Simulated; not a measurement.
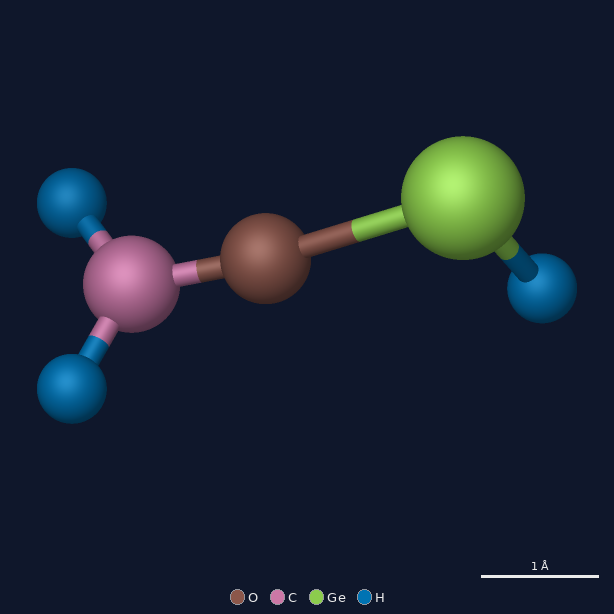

Ball-and-stick drawing of a structure.

Charge +1, singlet. The computed structure is the end point of a PBE0-D4/def2-TZVP optimisation. No frequency run is at hand to confirm it as a minimum.

Describe the molecule.

Formula CH₃GeO⁺. Coordination, clear cases only: 1 C trigonal planar; 1 Ge bent.

Run time: the PBE0-D4/def2-TZVP run behind this (6 atoms in its input) took 9.5 s of wall time on 2 threads of AMD EPYC 9R14. The host was shared, and the program was a development build.
